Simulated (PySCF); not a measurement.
# B3H5O: NMR shifts and spin-spin couplings at several levels of theory

How much do the NMR shifts and spin-spin couplings of B3H5O (`BBOB`) depend on the level of theory, and what does each level cost?

Computed with PySCF 2.14.0, with density-fitted response routines of our own, on a single molecule in the gas phase. Atoms count from 0, in the outputs and in this text.

### 1 Starting geometry

9 atoms, charge 0, multiplicity 1; geometry from: GFN2-xTB. The atoms were then displaced at random by about 0.01 Å, so the start is not that level's minimum.

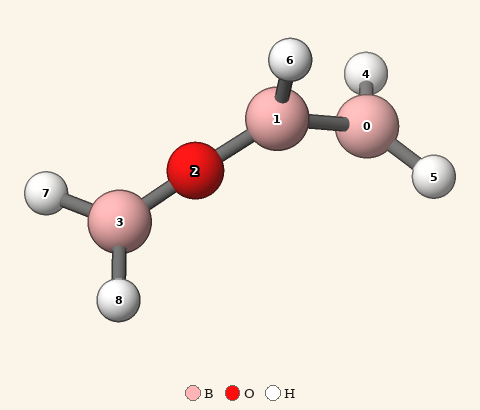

As it starts; boron pink, oxygen red, hydrogen white, atoms numbered.

### 2 Relaxing the molecule at PBE0-D3(BJ)/def2-SVP

Job settings and geometry (Å):

```
{"job": {"xc": "PBE0", "basis": "def2-SVP", "d3": "d3bj", "grid": 1, "shake": 0.01, "kind": "geom"}, "charge": 0, "multiplicity": 1}
B      1.854260    -0.448630    -0.033350
B      0.513370     0.590350    -0.002120
O     -0.759040     0.253170     0.000710
B     -1.945370    -0.109990     0.016070
H      2.358310    -0.738710    -1.048000
H      2.352290    -0.791490     0.940770
H      0.749470     1.768460     0.029070
H     -2.540920    -0.242380    -1.007440
H     -2.524560    -0.297950     1.070550
```

On the command line:

```console
$ OMP_NUM_THREADS=1 python probes_run.py task.json out
```

One launch serves the whole session: the jobs run in the order shown.

Log:

```text
step   0  E = -152.47070524  max force = 0.103531
step   1  E = -152.48281625  max force = 0.022860
step   2  E = -152.48332606  max force = 0.010709
step   3  E = -152.48346387  max force = 0.001686
step   4  E = -152.48347774  max force = 0.000655
step   5  E = -152.48348288  max force = 0.000346
optimisation converged
```

Wall time 11 s (1 thread of Arm Neoverse V1, shared host); peak memory 0.34 GiB.

Relaxation path:

| step | energy from step 0 (eV) | largest force component (eV/Å) |
| --- | --- | --- |
| 0 | 0.0000 | 5.3238 |
| 1 | -0.3296 | 1.1755 |
| 2 | -0.3434 | 0.5507 |
| 3 | -0.3472 | 0.0867 |
| 4 | -0.3476 | 0.0337 |
| 5 | -0.3477 | 0.0178 |

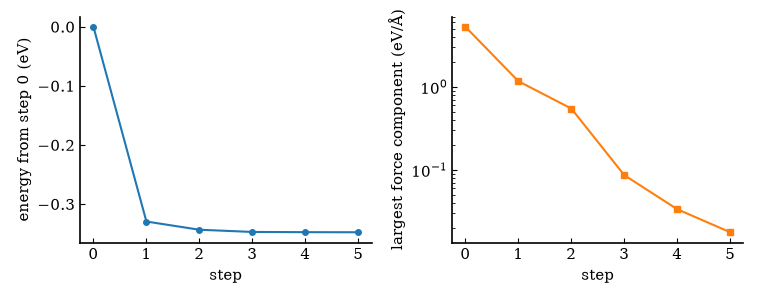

Energy and force, step by step.

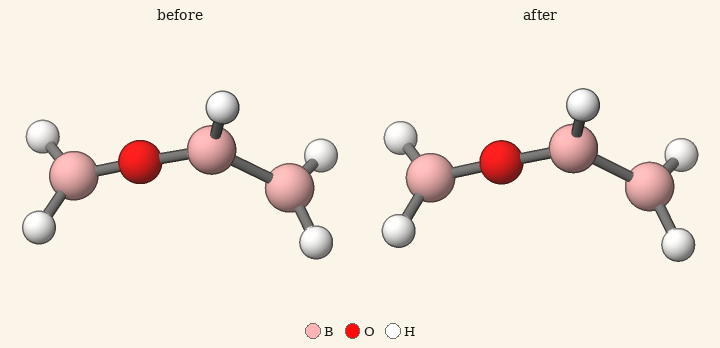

Before and after, at one scale.

Distances of close pairs at the start and the end, largest changes first:

| bond | before (Å) | after (Å) | change (Å) |
| --- | --- | --- | --- |
| O2–B3 | 1.241 | 1.332 | +0.091 |
| B0–H5 | 1.147 | 1.212 | +0.065 |
| B0–H4 | 1.169 | 1.212 | +0.042 |
| B1–O2 | 1.316 | 1.341 | +0.024 |
| B1–H6 | 1.202 | 1.221 | +0.019 |
| B3–H7 | 1.192 | 1.210 | +0.019 |
| B0–B1 | 1.697 | 1.685 | -0.012 |
| B3–H8 | 1.218 | 1.210 | -0.007 |

The next job starts from the end point, and lists it.

| at the end point | value |
| --- | --- |
| point group (found at 0.08 Å tolerance) | Cs |
| rotational constants (GHz, main isotopes) | 30.547, 4.111, 3.868 |
| dipole moment (D) | 0.30 |

### 3 Nuclear shieldings: PBE0/6-31G*

Job settings and geometry (Å):

```
{"job": {"kind": "nmr", "xc": "PBE0", "basis": "6-31G*", "pop": true}, "charge": 0, "multiplicity": 1}
B      2.233096    -0.193517     0.093982
B      0.925346     0.867419     0.140622
O     -0.359292     0.484325     0.145430
B     -1.626135     0.074115     0.161612
H      2.739969    -0.538620    -0.951013
H      2.766740    -0.591239     1.106569
H      1.138939     2.069080     0.171653
H     -2.202058    -0.073957    -0.892639
H     -2.153612    -0.133112     1.230999
```

Level: GIAO PBE0/6-31G* NMR shielding, non-relativistic, gas phase.

Log:

```text
coarse grid: 7448 points
cycle   1  E = -152.5584661238  dE =  1.355e-01  |g| = 5.249e-01  |ddm| = 2.512e+00
cycle   2  E = -152.4401866448  dE =  1.183e-01  |g| = 9.440e-01  |ddm| = 9.200e-01
cycle   3  E = -152.6127023563  dE = -1.725e-01  |g| = 4.063e-02  |ddm| = 6.298e-01
cycle   4  E = -152.6130952288  dE = -3.929e-04  |g| = 1.065e-02  |ddm| = 4.812e-02
cycle   5  E = -152.6131355546  dE = -4.033e-05  |g| = 1.784e-03  |ddm| = 1.457e-02
cycle   6  E = -152.6131365754  dE = -1.021e-06  |g| = 5.102e-04  |ddm| = 2.573e-03
final grid: 71696 points
cycle   7  E = -152.5899727304  dE = -1.201e-05  |g| = 5.771e-03  |ddm| = 1.296e-02
cycle   8  E = -152.5899652639  dE =  7.467e-06  |g| = 8.908e-03  |ddm| = 9.468e-03
cycle   9  E = -152.5899802345  dE = -1.497e-05  |g| = 8.365e-04  |ddm| = 5.534e-03
cycle  10  E = -152.5899804472  dE = -2.127e-07  |g| = 8.715e-05  |ddm| = 1.051e-03
cycle  11  E = -152.5899804488  dE = -1.544e-09  |g| = 3.492e-05  |ddm| = 9.146e-05
cycle  12  E = -152.5899804491  dE = -3.344e-10  |g| = 5.771e-06  |ddm| = 3.609e-05
converged SCF energy = -152.5899804491

GIAO shielding tensors (ppm)
atom      isotropic    diamagn.    paramagn.     s11        s22        s33       span
  0 B       18.488     198.033    -179.545    -75.565    -16.726    147.754    223.319
  1 B       58.550     195.142    -136.592     -8.589     69.866    114.375    122.965
  2 O       27.286     383.660    -356.374   -149.840    106.346    125.354    275.194
  3 B       72.473     199.019    -126.546     32.017     71.915    113.486     81.469
  4 H       22.558      29.277      -6.719     12.616     25.403     29.655     17.039
  5 H       22.561      29.129      -6.568     12.623     25.400     29.661     17.038
  6 H       25.154      28.275      -3.120     22.810     25.350     27.304      4.494
  7 H       26.271      29.937      -3.666     25.934     26.102     26.778      0.844
  8 H       26.277      29.680      -3.403     25.922     26.126     26.783      0.862
```

Run time: 3.4 s. Hardware: 1 thread of Arm Neoverse V1, shared host; peak memory 0.37 GiB.

The references, computed at this level on geometries of the same kind, shield at (ppm): 1H TMS 31.96, 17O H2O 324.2, 11B BF3·OEt2 112.3. Their shielding less the atom's gives the shift. The references are single molecules in the gas phase, so shifts against H2O, NH3, PH3, H3PO4 or CFCl3 are not on the usual liquid scales and can be off by tens of ppm. Atoms listed in one row are averaged.

| atoms | environment | σ (ppm) | δ (ppm) |
| --- | --- | --- | --- |
| H4, H5 | hydrogen on a boron bonded to B | 22.56 | 9.40 |
| H6 | hydrogen on a boron bonded to B, O | 25.15 | 6.81 |
| H7, H8 | hydrogen on a boron bonded to O | 26.27 | 5.69 |
| B0 | boron bonded to B, 2 H | 18.5 | 93.8 |
| B1 | boron bonded to B, O, H | 58.6 | 53.7 |
| B3 | boron bonded to O, 2 H | 72.5 | 39.8 |
| O2 | oxygen bonded to 2 B | 27.3 | 296.9 |

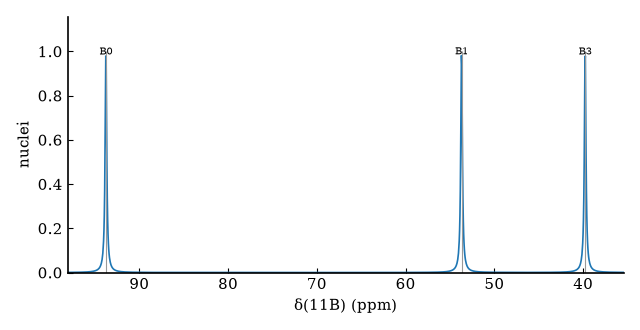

11B lines at the computed shifts, without couplings. Lines are broadened to a width of 0.22 ppm (Lorentzian).

The run also stored atomic charges by several schemes (e):

| atoms | Mulliken | IAO | Hirshfeld | ESP fit |
| --- | --- | --- | --- | --- |
| B0 | -0.08 | -0.06 | 0.11 | 0.29 |
| B1 | 0.22 | 0.16 | 0.14 | 0.06 |
| O2 | -0.23 | -0.31 | -0.14 | -0.12 |
| B3 | 0.14 | 0.16 | 0.17 | 0.29 |

ESP fit charges:

| atom | value (e) |
| --- | --- |
| B0 | 0.29 |
| B1 | 0.06 |
| O2 | -0.12 |
| B3 | 0.29 |
| H4 | -0.12 |
| H5 | -0.12 |
| H6 | -0.06 |
| H7 | -0.12 |
| H8 | -0.11 |

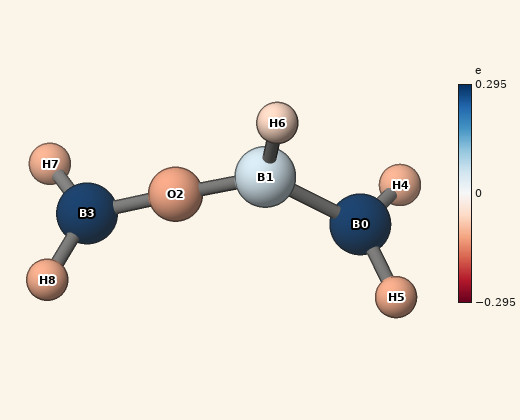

ESP fit charges, as colours on the atoms.

Mayer bond orders: B0–B1 1.03, B1–O2 1.22, O2–B3 1.29.

### 4 Nuclear shieldings: PBE0/6-311+G(2d,p)

The job, as its differences from that of step 3:

```diff
@@ -1,2 +1,2 @@
-{"job": {"kind": "nmr", "xc": "PBE0", "basis": "6-31G*", "pop": true}, "charge": 0, "multiplicity": 1}
+{"job": {"kind": "nmr", "xc": "PBE0", "basis": "6-311+G(2d,p)", "pop": true}, "charge": 0, "multiplicity": 1}
 B      2.233096    -0.193517     0.093982
```

Level: GIAO PBE0/6-311+G(2d,p) NMR shielding, non-relativistic, gas phase.

Log:

```text
coarse grid: 7448 points
cycle   1  E = -152.5758174575  dE =  1.502e-01  |g| = 5.648e-01  |ddm| = 3.388e+00
cycle   2  E = -152.4396845576  dE =  1.361e-01  |g| = 1.027e+00  |ddm| = 7.644e-01
cycle   3  E = -152.6340023603  dE = -1.943e-01  |g| = 5.029e-02  |ddm| = 5.201e-01
cycle   4  E = -152.6345677998  dE = -5.654e-04  |g| = 1.230e-02  |ddm| = 7.528e-02
cycle   5  E = -152.6346178608  dE = -5.006e-05  |g| = 2.247e-03  |ddm| = 2.044e-02
cycle   6  E = -152.6346194410  dE = -1.580e-06  |g| = 6.241e-04  |ddm| = 3.267e-03
final grid: 71696 points
cycle   7  E = -152.6347126708  dE = -2.962e-05  |g| = 7.231e-03  |ddm| = 4.084e-02
cycle   8  E = -152.6347005219  dE =  1.215e-05  |g| = 1.119e-02  |ddm| = 1.048e-02
cycle   9  E = -152.6347219609  dE = -2.144e-05  |g| = 1.054e-03  |ddm| = 5.932e-03
cycle  10  E = -152.6347222410  dE = -2.801e-07  |g| = 1.267e-04  |ddm| = 1.172e-03
cycle  11  E = -152.6347222455  dE = -4.553e-09  |g| = 4.903e-05  |ddm| = 1.754e-04
cycle  12  E = -152.6347222462  dE = -6.752e-10  |g| = 7.926e-06  |ddm| = 4.142e-05
converged SCF energy = -152.6347222462

GIAO shielding tensors (ppm)
atom      isotropic    diamagn.    paramagn.     s11        s22        s33       span
  0 B        3.139     195.638    -192.499    -95.864    -35.947    141.227    237.090
  1 B       47.076     185.392    -138.316    -24.695     58.548    107.376    132.071
  2 O       -4.803     397.154    -401.957   -191.300     76.640    100.251    291.550
  3 B       62.088     187.995    -125.907     17.576     60.063    108.625     91.049
  4 H       22.162      28.953      -6.791     11.581     25.809     29.096     17.515
  5 H       22.166      28.980      -6.814     11.589     25.806     29.102     17.514
  6 H       24.800      28.130      -3.329     22.263     25.169     26.969      4.706
  7 H       25.907      28.519      -2.612     25.607     25.699     26.416      0.809
  8 H       25.914      28.590      -2.677     25.594     25.722     26.425      0.830
```

Wall time 7.9 s (1 thread of Arm Neoverse V1, shared host); peak memory 0.59 GiB.

This run: δ B0 99.3, B1 55.3, B3 40.3, O2 331.4, H4 9.35, H6 6.71 ppm (means over like atoms).

### 5 Nuclear shieldings: PBE0/def2-SVP

The job, as its differences from that of step 4:

```diff
@@ -1,2 +1,2 @@
-{"job": {"kind": "nmr", "xc": "PBE0", "basis": "6-311+G(2d,p)", "pop": true}, "charge": 0, "multiplicity": 1}
+{"job": {"kind": "nmr", "xc": "PBE0", "basis": "def2-SVP", "pop": true}, "charge": 0, "multiplicity": 1}
 B      2.233096    -0.193517     0.093982
```

Method: GIAO PBE0/def2-SVP NMR shielding, non-relativistic, gas phase.

Log:

```text
coarse grid: 7448 points
cycle   1  E = -152.3956493412  dE =  1.215e-01  |g| = 5.121e-01  |ddm| = 2.932e+00
cycle   2  E = -152.2815917200  dE =  1.141e-01  |g| = 9.269e-01  |ddm| = 9.608e-01
cycle   3  E = -152.4470921063  dE = -1.655e-01  |g| = 3.781e-02  |ddm| = 6.418e-01
cycle   4  E = -152.4474393802  dE = -3.473e-04  |g| = 8.641e-03  |ddm| = 4.630e-02
cycle   5  E = -152.4474669345  dE = -2.755e-05  |g| = 1.671e-03  |ddm| = 1.308e-02
cycle   6  E = -152.4474679122  dE = -9.777e-07  |g| = 4.235e-04  |ddm| = 2.598e-03
final grid: 71696 points
cycle   7  E = -152.4796537867  dE = -2.014e-05  |g| = 6.289e-03  |ddm| = 1.582e-02
cycle   8  E = -152.4796431007  dE =  1.069e-05  |g| = 1.011e-02  |ddm| = 1.067e-02
cycle   9  E = -152.4796622193  dE = -1.912e-05  |g| = 7.343e-04  |ddm| = 6.615e-03
cycle  10  E = -152.4796623984  dE = -1.791e-07  |g| = 8.961e-05  |ddm| = 1.080e-03
cycle  11  E = -152.4796624000  dE = -1.572e-09  |g| = 4.106e-05  |ddm| = 1.179e-04
cycle  12  E = -152.4796624005  dE = -4.794e-10  |g| = 6.661e-06  |ddm| = 4.735e-05
converged SCF energy = -152.4796624005

GIAO shielding tensors (ppm)
atom      isotropic    diamagn.    paramagn.     s11        s22        s33       span
  0 B       13.414     197.787    -184.373    -85.319    -22.579    148.140    233.459
  1 B       53.674     196.884    -143.209    -16.379     64.103    113.299    129.678
  2 O       19.765     377.337    -357.572   -170.575    103.358    126.512    297.088
  3 B       68.657     200.178    -131.521     26.989     65.767    113.215     86.227
  4 H       21.865      29.259      -7.394     11.239     25.321     29.036     17.797
  5 H       21.869      29.112      -7.244     11.246     25.318     29.043     17.797
  6 H       24.664      28.431      -3.768     22.187     24.988     26.816      4.629
  7 H       25.864      30.106      -4.243     25.519     25.630     26.442      0.923
  8 H       25.869      29.804      -3.935     25.505     25.654     26.446      0.941
```

It took 3.9 s on 1 thread of Arm Neoverse V1, shared host; peak memory 0.41 GiB.

Key values: δ B0 97.3, B1 57.0, B3 42.0, O2 323.3, H4 9.47, H6 6.68 ppm (means over like atoms).

### 6 Shielding tensors: PBE0/def2-TZVP

The job, as its differences from that of step 5:

```diff
@@ -1,2 +1,2 @@
-{"job": {"kind": "nmr", "xc": "PBE0", "basis": "def2-SVP", "pop": true}, "charge": 0, "multiplicity": 1}
+{"job": {"kind": "nmr", "xc": "PBE0", "basis": "def2-TZVP", "pop": true}, "charge": 0, "multiplicity": 1}
 B      2.233096    -0.193517     0.093982
```

With the program's defaults for keys left out, this is: GIAO PBE0/def2-TZVP NMR shielding, non-relativistic, gas phase.

Log:

```text
coarse grid: 7448 points
cycle   1  E = -152.5898610817  dE =  1.482e-01  |g| = 5.738e-01  |ddm| = 2.312e+00
cycle   2  E = -152.4525472909  dE =  1.373e-01  |g| = 1.036e+00  |ddm| = 8.815e-01
cycle   3  E = -152.6490637417  dE = -1.965e-01  |g| = 5.315e-02  |ddm| = 5.851e-01
cycle   4  E = -152.6496878222  dE = -6.241e-04  |g| = 1.283e-02  |ddm| = 4.643e-02
cycle   5  E = -152.6497420875  dE = -5.427e-05  |g| = 2.290e-03  |ddm| = 1.599e-02
cycle   6  E = -152.6497437148  dE = -1.627e-06  |g| = 6.588e-04  |ddm| = 2.471e-03
final grid: 71696 points
cycle   7  E = -152.6477193094  dE = -5.211e-05  |g| = 6.385e-03  |ddm| = 1.324e-01
cycle   8  E = -152.6477106926  dE =  8.617e-06  |g| = 9.753e-03  |ddm| = 9.324e-03
cycle   9  E = -152.6477270295  dE = -1.634e-05  |g| = 9.957e-04  |ddm| = 4.748e-03
cycle  10  E = -152.6477272834  dE = -2.539e-07  |g| = 1.334e-04  |ddm| = 1.035e-03
cycle  11  E = -152.6477272879  dE = -4.454e-09  |g| = 5.472e-05  |ddm| = 1.562e-04
cycle  12  E = -152.6477272887  dE = -8.279e-10  |g| = 8.236e-06  |ddm| = 5.522e-05
converged SCF energy = -152.6477272887

GIAO shielding tensors (ppm)
atom      isotropic    diamagn.    paramagn.     s11        s22        s33       span
  0 B        1.416     197.280    -195.864   -100.127    -37.519    141.894    242.021
  1 B       46.069     198.334    -152.265    -27.011     58.148    107.070    134.081
  2 O       -7.134     376.950    -384.084   -195.630     74.903     99.324    294.954
  3 B       61.513     202.740    -141.226     16.453     59.897    108.190     91.736
  4 H       22.140      29.071      -6.930     11.428     25.899     29.094     17.667
  5 H       22.144      29.003      -6.859     11.435     25.897     29.101     17.666
  6 H       24.753      28.594      -3.841     22.138     25.193     26.928      4.790
  7 H       25.862      30.194      -4.332     25.518     25.623     26.446      0.928
  8 H       25.870      29.930      -4.060     25.508     25.646     26.457      0.948
```

It took 9.1 s on 1 thread of Arm Neoverse V1, shared host; peak memory 0.63 GiB.

This run: δ B0 101.2, B1 56.5, B3 41.1, O2 339.7, H4 9.34, H6 6.73 ppm (means over like atoms).

### 7 Nuclear shieldings: PBE0/cc-pVDZ

The job, as its differences from that of step 6:

```diff
@@ -1,2 +1,2 @@
-{"job": {"kind": "nmr", "xc": "PBE0", "basis": "def2-TZVP", "pop": true}, "charge": 0, "multiplicity": 1}
+{"job": {"kind": "nmr", "xc": "PBE0", "basis": "cc-pVDZ", "pop": true}, "charge": 0, "multiplicity": 1}
 B      2.233096    -0.193517     0.093982
```

Method: GIAO PBE0/cc-pVDZ NMR shielding, non-relativistic, gas phase.

Log:

```text
coarse grid: 7448 points
cycle   1  E = -152.5322615285  dE =  1.707e-01  |g| = 5.151e-01  |ddm| = 5.742e+00
cycle   2  E = -152.4139273122  dE =  1.183e-01  |g| = 9.412e-01  |ddm| = 1.687e+00
cycle   3  E = -152.5840571264  dE = -1.701e-01  |g| = 3.829e-02  |ddm| = 9.956e-01
cycle   4  E = -152.5844167725  dE = -3.596e-04  |g| = 9.099e-03  |ddm| = 8.657e-02
cycle   5  E = -152.5844469572  dE = -3.018e-05  |g| = 1.764e-03  |ddm| = 2.982e-02
cycle   6  E = -152.5844480184  dE = -1.061e-06  |g| = 4.785e-04  |ddm| = 5.130e-03
final grid: 71696 points
cycle   7  E = -152.5955565218  dE = -1.797e-05  |g| = 5.557e-03  |ddm| = 4.038e-02
cycle   8  E = -152.5955499790  dE =  6.543e-06  |g| = 8.494e-03  |ddm| = 1.937e-02
cycle   9  E = -152.5955636001  dE = -1.362e-05  |g| = 9.121e-04  |ddm| = 1.028e-02
cycle  10  E = -152.5955638472  dE = -2.471e-07  |g| = 8.776e-05  |ddm| = 2.129e-03
cycle  11  E = -152.5955638490  dE = -1.787e-09  |g| = 3.322e-05  |ddm| = 2.448e-04
cycle  12  E = -152.5955638493  dE = -3.162e-10  |g| = 6.411e-06  |ddm| = 7.752e-05
converged SCF energy = -152.5955638493

GIAO shielding tensors (ppm)
atom      isotropic    diamagn.    paramagn.     s11        s22        s33       span
  0 B       15.805     199.125    -183.320    -81.413    -19.581    148.408    229.821
  1 B       57.164     197.556    -140.392    -12.093     67.986    115.600    127.693
  2 O       15.488     368.063    -352.575   -173.728     98.796    121.396    295.123
  3 B       71.847     201.725    -129.878     30.544     69.140    115.856     85.312
  4 H       21.775      29.310      -7.535     11.281     25.167     28.877     17.596
  5 H       21.779      29.152      -7.373     11.288     25.166     28.885     17.597
  6 H       24.535      28.388      -3.853     22.084     24.951     26.571      4.487
  7 H       25.664      30.258      -4.594     25.258     25.423     26.311      1.053
  8 H       25.671      29.992      -4.321     25.245     25.451     26.317      1.072
```

Wall time 4 s (1 thread of Arm Neoverse V1, shared host); peak memory 0.43 GiB.

This run: δ B0 98.0, B1 56.7, B3 42.0, O2 327.8, H4 9.51, H6 6.75 ppm (means over like atoms).

### 8 Shielding tensors: PBE0/cc-pVTZ

The job, as its differences from that of step 7:

```diff
@@ -1,2 +1,2 @@
-{"job": {"kind": "nmr", "xc": "PBE0", "basis": "cc-pVDZ", "pop": true}, "charge": 0, "multiplicity": 1}
+{"job": {"kind": "nmr", "xc": "PBE0", "basis": "cc-pVTZ", "pop": true}, "charge": 0, "multiplicity": 1}
 B      2.233096    -0.193517     0.093982
```

With the program's defaults for keys left out, this is: GIAO PBE0/cc-pVTZ NMR shielding, non-relativistic, gas phase.

Log:

```text
coarse grid: 7448 points
cycle   1  E = -152.5843435063  dE =  1.475e-01  |g| = 5.720e-01  |ddm| = 6.091e+00
cycle   2  E = -152.4500149546  dE =  1.343e-01  |g| = 1.030e+00  |ddm| = 1.681e+00
cycle   3  E = -152.6428206959  dE = -1.928e-01  |g| = 5.377e-02  |ddm| = 1.019e+00
cycle   4  E = -152.6434556503  dE = -6.350e-04  |g| = 1.280e-02  |ddm| = 1.160e-01
cycle   5  E = -152.6435088441  dE = -5.319e-05  |g| = 2.352e-03  |ddm| = 3.647e-02
cycle   6  E = -152.6435105450  dE = -1.701e-06  |g| = 6.579e-04  |ddm| = 6.115e-03
final grid: 71696 points
cycle   7  E = -152.6441504521  dE = -5.651e-05  |g| = 6.713e-03  |ddm| = 7.247e-02
cycle   8  E = -152.6441400250  dE =  1.043e-05  |g| = 1.056e-02  |ddm| = 2.058e-02
cycle   9  E = -152.6441588860  dE = -1.886e-05  |g| = 9.123e-04  |ddm| = 1.131e-02
cycle  10  E = -152.6441591136  dE = -2.276e-07  |g| = 1.225e-04  |ddm| = 2.008e-03
cycle  11  E = -152.6441591169  dE = -3.337e-09  |g| = 5.586e-05  |ddm| = 3.113e-04
cycle  12  E = -152.6441591178  dE = -8.495e-10  |g| = 7.750e-06  |ddm| = 1.132e-04
converged SCF energy = -152.6441591178

GIAO shielding tensors (ppm)
atom      isotropic    diamagn.    paramagn.     s11        s22        s33       span
  0 B        2.678     196.337    -193.658    -97.715    -36.439    142.189    239.904
  1 B       47.175     194.669    -147.494    -24.881     58.668    107.738    132.618
  2 O       -2.908     375.024    -377.931   -189.755     78.600    102.431    292.187
  3 B       62.139     199.353    -137.214     17.538     60.239    108.640     91.102
  4 H       22.033      28.817      -6.784     11.257     25.917     28.926     17.669
  5 H       22.037      28.806      -6.769     11.264     25.914     28.932     17.668
  6 H       24.694      28.407      -3.713     22.092     25.162     26.829      4.736
  7 H       25.803      29.786      -3.983     25.426     25.575     26.407      0.982
  8 H       25.810      29.587      -3.777     25.415     25.598     26.418      1.003
```

It took 12 s on 1 thread of Arm Neoverse V1, shared host; peak memory 0.82 GiB.

Key values: δ B0 100.1, B1 55.6, B3 40.6, O2 337.7, H4 9.26, H6 6.60 ppm (means over like atoms).

[end of part 1 of 2]
